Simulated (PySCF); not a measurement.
**SnBrF: geometry relaxation**

SnBrF, SMILES [F][Sn][Br], computed with HF/ccECP-cc-pVTZ, RHF, core potentials ccecp (PySCF 2.14.0).

The geometry comes from this level: PBE0-D4/def2-TZVP. Figures and captions count atoms from 1; the log counts them from 0 in places.

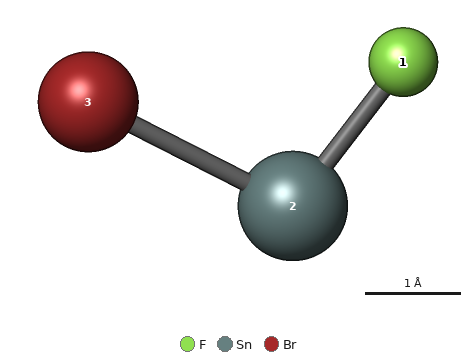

*The input geometry (ball-and-stick view, seen at a tilt; atoms are numbered from 1 in the order of the input). Sticks mark near contacts.*

Bond lengths as drawn: Br–Sn 2.51 Å and F–Sn 1.94 Å.

Input (calc.py)
```python
from pyscf import gto
from pyscf.geomopt.geometric_solver import kernel as optimise

system = gto.M(
    atom='mol.xyz',
    max_memory=1860,
    spin=0,
    ecp='ccecp',
    basis='ccecp-cc-pvtz',
    charge=0,
    verbose=3,
)

calc0 = system.RHF()
calc0.conv_tol = 1e-10
converged, mol_eq = optimise(calc0, maxsteps=60, convergence_set='GAU_TIGHT')
print('converged:', converged)
print(mol_eq.tostring())

calc0.reset(mol_eq)
system = mol_eq
calc0.kernel()
if not calc0.converged:
    calc0 = calc0.newton().run(calc0.mo_coeff, calc0.mo_occ)
e_tot = calc0.e_tot
print('E(%s) = %.9f' % ('HF', e_tot))
```

File mol.xyz
```
3
BrFSn
F     -0.943200     1.248900    -0.388900
Sn    -0.636500    -0.662500    -0.416800
Br     1.568700    -0.651200     0.792400
```

Machine: 1 thread of Intel Xeon @ 2.50GHz (Skylake/Cascade Lake), 189 GiB of memory available, shared host.

Run as:
```bash
OMP_NUM_THREADS=1 python calc.py
```

What the program printed
```
#|     Arguments passed to driver run_optimizer():      |#
convergence_set           GAU_TIGHT
customengine              <pyscf.geomopt.geometric_solver.PySCFEngine object>
maxiter                   60
----------------------------------------------------------
Custom engine selected.
Bonds will be generated from interatomic distances less than 1.20 times sum of covalent radii
9 internal coordinates being used (instead of 9 Cartesians)
Internal coordinate system (atoms numbered from 1):
Distance 1-2
Distance 2-3
Angle 1-2-3
Translation-X 1-3
Translation-Y 1-3
Translation-Z 1-3
Rotation-A 1-3
Rotation-B 1-3
Rotation-C 1-3
<class 'geometric.internal.Distance'> : 2
<class 'geometric.internal.Angle'> : 1
<class 'geometric.internal.TranslationX'> : 1
<class 'geometric.internal.TranslationY'> : 1
<class 'geometric.internal.TranslationZ'> : 1
<class 'geometric.internal.RotationA'> : 1
<class 'geometric.internal.RotationB'> : 1
<class 'geometric.internal.RotationC'> : 1
> ===== Optimization Info: ====
> Job type: Energy minimization
> Maximum number of optimization cycles: 60
> Initial / maximum trust radius (Angstrom): 0.100 / 0.300
> Convergence Criteria:
> Will converge when all 5 criteria are reached:
>  |Delta-E| < 1.00e-06
>  RMS-Grad  < 1.00e-05
>  Max-Grad  < 1.50e-05
>  RMS-Disp  < 4.00e-05
>  Max-Disp  < 6.00e-05
> === End Optimization Info ===

Geometry optimization cycle 1
Cartesian coordinates (Angstrom)
 Atom        New coordinates             dX        dY        dZ
   F  -0.943200   1.248900  -0.388900    0.000000  0.000000  0.000000
  Sn  -0.636500  -0.662500  -0.416800    0.000000  0.000000  0.000000
  Br   1.568700  -0.651200   0.792400    0.000000  0.000000  0.000000

WARN: Mole.unit (angstrom) is changed to Bohr

converged SCF energy = -40.5524676327039
--------------- RHF_Scanner gradients ---------------
         x                y                z
0 F    -0.0024164375     0.0118283342    -0.0001113790
1 Sn     0.0008647121    -0.0113868885    -0.0006934322
2 Br     0.0015517254    -0.0004414457     0.0008048112
----------------------------------------------
cycle 1: E = -40.5524676327  dE = -40.5525  norm(grad) = 0.0167303
Step    0 : Gradient = 9.659e-03/1.207e-02 (rms/max) Energy = -40.5524676327
Hessian Eigenvalues: 5.00000e-02 5.00000e-02 5.00000e-02 ... 8.96159e-02 1.77777e-01 2.50000e-01

Geometry optimization cycle 2
Cartesian coordinates (Angstrom)
 Atom        New coordinates             dX        dY        dZ
   F  -0.926927   1.226747  -0.382256    0.016273 -0.022153  0.006644
  Sn  -0.640122  -0.651306  -0.417637   -0.003622  0.011194 -0.000837
  Br   1.556049  -0.640241   0.786593   -0.012651  0.010959 -0.005807
converged SCF energy = -40.5527704491153
--------------- RHF_Scanner gradients ---------------
         x                y                z
0 F     0.0004461401    -0.0041709830    -0.0001831156
1 Sn     0.0005387106     0.0043390996     0.0007398633
2 Br    -0.0009848506    -0.0001681166    -0.0005567476
----------------------------------------------
cycle 2: E = -40.5527704491  dE = -0.000302816  norm(grad) = 0.00621315
Step    1 : Displace = 2.043e-02/2.828e-02 (rms/max) Trust = 1.000e-01 (=) Grad = 3.587e-03/4.435e-03 (rms/max) E (change) = -40.5527704491 (-3.028e-04) Quality = 0.696
Hessian Eigenvalues: 5.00000e-02 5.00000e-02 5.00000e-02 ... 9.14728e-02 2.30739e-01 2.53715e-01

Geometry optimization cycle 3
Cartesian coordinates (Angstrom)
 Atom        New coordinates             dX        dY        dZ
   F  -0.928265   1.231536  -0.382498   -0.001338  0.004789 -0.000242
  Sn  -0.641507  -0.655614  -0.418837   -0.001384 -0.004308 -0.001200
  Br   1.558771  -0.640721   0.788035    0.002722 -0.000480  0.001442
converged SCF energy = -40.5528099363567
--------------- RHF_Scanner gradients ---------------
         x                y                z
0 F    -0.0001066988     0.0002127474    -0.0000366450
1 Sn     0.0000149085    -0.0001496012    -0.0000071667
2 Br     0.0000917903    -0.0000631462     0.0000438117
----------------------------------------------
cycle 3: E = -40.5528099364  dE = -3.94872e-05  norm(grad) = 0.000308181
Step    2 : Displace = 4.337e-03/4.984e-03 (rms/max) Trust = 1.000e-01 (=) Grad = 1.779e-04/2.408e-04 (rms/max) E (change) = -40.5528099364 (-3.949e-05) Quality = 0.944
Hessian Eigenvalues: 5.00000e-02 5.00000e-02 5.00000e-02 ... 9.23131e-02 2.39807e-01 2.53620e-01

Geometry optimization cycle 4
Cartesian coordinates (Angstrom)
 Atom        New coordinates             dX        dY        dZ
   F  -0.927214   1.230998  -0.381978    0.001051 -0.000538  0.000520
  Sn  -0.641809  -0.655908  -0.419032   -0.000302 -0.000294 -0.000196
  Br   1.558023  -0.639890   0.787710   -0.000748  0.000831 -0.000325
converged SCF energy = -40.5528103158879
--------------- RHF_Scanner gradients ---------------
         x                y                z
0 F    -0.0000220517     0.0000125178    -0.0000107972
1 Sn     0.0000195222     0.0000046974     0.0000111760
2 Br     0.0000025295    -0.0000172152    -0.0000003788
----------------------------------------------
cycle 4: E = -40.5528103159  dE = -3.79531e-07  norm(grad) = 3.98816e-05
Step    3 : Displace = 1.039e-03/1.291e-03 (rms/max) Trust = 1.414e-01 (+) Grad = 2.303e-05/2.756e-05 (rms/max) E (change) = -40.5528103159 (-3.795e-07) Quality = 1.181
Hessian Eigenvalues: 5.00000e-02 5.00000e-02 5.00000e-02 ... 9.39742e-02 1.88287e-01 2.60333e-01

Geometry optimization cycle 5
Cartesian coordinates (Angstrom)
 Atom        New coordinates             dX        dY        dZ
   F  -0.926895   1.230880  -0.381815    0.000319 -0.000118  0.000162
  Sn  -0.641956  -0.656047  -0.419127   -0.000147 -0.000139 -0.000095
  Br   1.557851  -0.639633   0.787642   -0.000172  0.000257 -0.000068
converged SCF energy = -40.5528103350141
--------------- RHF_Scanner gradients ---------------
         x                y                z
0 F     0.0000000620    -0.0000051124    -0.0000004901
1 Sn    -0.0000007415     0.0000056745     0.0000001754
2 Br     0.0000006796    -0.0000005621     0.0000003147
----------------------------------------------
cycle 5: E = -40.552810335  dE = -1.91262e-08  norm(grad) = 7.74845e-06
Step    4 : Displace = 3.118e-04/3.767e-04 (rms/max) Trust = 2.000e-01 (+) Grad = 4.474e-06/5.725e-06 (rms/max) E (change) = -40.5528103350 (-1.913e-08) Quality = 1.029
Hessian Eigenvalues: 4.99995e-02 5.00000e-02 5.00000e-02 ... 9.38800e-02 1.82745e-01 2.62611e-01

Geometry optimization cycle 6
Cartesian coordinates (Angstrom)
 Atom        New coordinates             dX        dY        dZ
   F  -0.926885   1.230882  -0.381809    0.000010  0.000002  0.000006
  Sn  -0.641957  -0.656057  -0.419129   -0.000002 -0.000010 -0.000002
  Br   1.557842  -0.639625   0.787638   -0.000009  0.000008 -0.000004
converged SCF energy = -40.5528103350949
--------------- RHF_Scanner gradients ---------------
         x                y                z
0 F     0.0000000236    -0.0000002902    -0.0000000168
1 Sn     0.0000003506     0.0000003012     0.0000002229
2 Br    -0.0000003742    -0.0000000110    -0.0000002061
----------------------------------------------
cycle 6: E = -40.5528103351  dE = -8.08171e-11  norm(grad) = 7.28709e-07
```

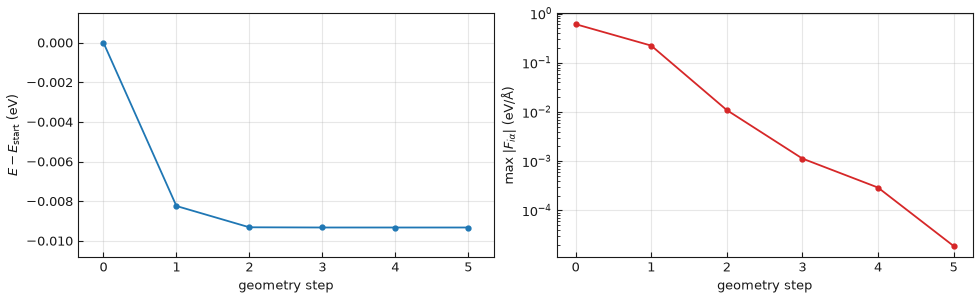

*Progress of the relaxation, step by step (steps are counted from 0).*

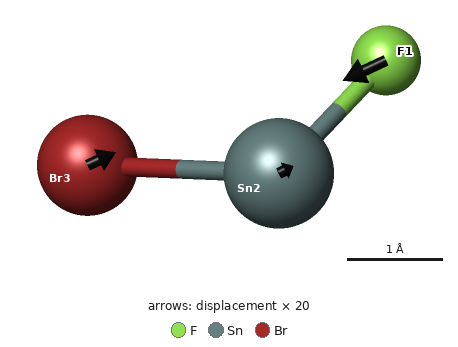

*The starting structure with the displacements as black arrows, magnified 20 times (ball-and-stick view, seen at a tilt). The two geometries are laid on each other by the best rigid fit.*

Over 5 geometry steps the energy falls by 0.009 eV. The largest force component goes from 0.61 to under 0.0001 eV/Å. The atom that moves furthest after the best rigid fit is F1 (0.025 Å). By element the largest moves are F 0.025 Å, Br 0.017 Å, Sn 0.009 Å. Among the contacts that change: F1–Sn2 1.936 → 1.909 Å, Sn2–Br3 2.515 → 2.509 Å. (Atoms are counted from 1 in the order of the input.)

```
Step    5 : Displace = 1.170e-05/1.271e-05 (rms/max) Trust = 2.828e-01 (+) Grad = 4.207e-07/5.131e-07 (rms/max) E (change) = -40.5528103351 (-8.082e-11) Quality = 1.021
Hessian Eigenvalues: 4.99995e-02 5.00000e-02 5.00000e-02 ... 9.38800e-02 1.82745e-01 2.62611e-01
Converged! =D

converged: True
F          -0.92688514        1.23088228       -0.38180926
Sn         -0.64195707       -0.65605682       -0.41912905
Br          1.55784221       -0.63962546        0.78763831
converged SCF energy = -40.5528103350953
E(HF) = -40.552810335
```

Trajectory as extended XYZ (Å, eV, eV/Å), 6 frames, from step=0 to step=5
```
3
Properties=species:S:1:pos:R:3:forces:R:3 step=0 energy=-1103.48886
F    -0.9432    1.2489   -0.3889    0.1243  -0.6082   0.0057
Sn   -0.6365   -0.6625   -0.4168   -0.0445   0.5855   0.0357
Br    1.5687   -0.6512    0.7924   -0.0798   0.0227  -0.0414
3
Properties=species:S:1:pos:R:3:forces:R:3 step=1 energy=-1103.49710
F    -0.9269    1.2267   -0.3823   -0.0229   0.2145   0.0094
Sn   -0.6401   -0.6513   -0.4176   -0.0277  -0.2231  -0.0380
Br    1.5560   -0.6402    0.7866    0.0506   0.0086   0.0286
3
Properties=species:S:1:pos:R:3:forces:R:3 step=2 energy=-1103.49817
F    -0.9283    1.2315   -0.3825    0.0055  -0.0109   0.0019
Sn   -0.6415   -0.6556   -0.4188   -0.0008   0.0077   0.0004
Br    1.5588   -0.6407    0.7880   -0.0047   0.0032  -0.0023
3
Properties=species:S:1:pos:R:3:forces:R:3 step=3 energy=-1103.49818
F    -0.9272    1.2310   -0.3820    0.0011  -0.0006   0.0006
Sn   -0.6418   -0.6559   -0.4190   -0.0010  -0.0002  -0.0006
Br    1.5580   -0.6399    0.7877   -0.0001   0.0009   0.0000
3
Properties=species:S:1:pos:R:3:forces:R:3 step=4 energy=-1103.49819
F    -0.9269    1.2309   -0.3818    0.0000   0.0003   0.0000
Sn   -0.6420   -0.6560   -0.4191    0.0000  -0.0003   0.0000
Br    1.5579   -0.6396    0.7876    0.0000   0.0000   0.0000
3
Properties=species:S:1:pos:R:3:forces:R:3 step=5 energy=-1103.49819
F    -0.9269    1.2309   -0.3818    0.0000   0.0000   0.0000
Sn   -0.6420   -0.6561   -0.4191    0.0000   0.0000   0.0000
Br    1.5578   -0.6396    0.7876    0.0000   0.0000   0.0000
```

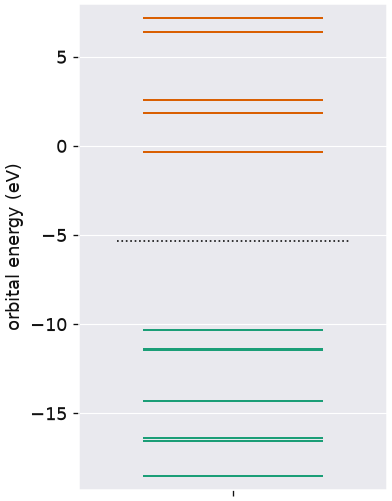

*Orbital energies near the frontier; the dotted line parts filled from empty levels, and levels within 0.02 eV of each other stand side by side.*

Highest filled −10.32 eV, lowest empty −0.36 eV, 9.96 eV apart.

Summary

```json
{"quantity": "outcome", "value": "converged"}
{"quantity": "total energy", "value": "−40.552810 hartree"}
{"quantity": "basis functions", "value": "87"}
{"quantity": "HOMO", "value": "−10.32 eV"}
{"quantity": "LUMO", "value": "−0.36 eV"}
{"quantity": "dipole moment", "value": "3.57 D"}
{"quantity": "wall time", "value": "4.1 min"}
{"quantity": "peak memory", "value": "0.19 GiB"}
```
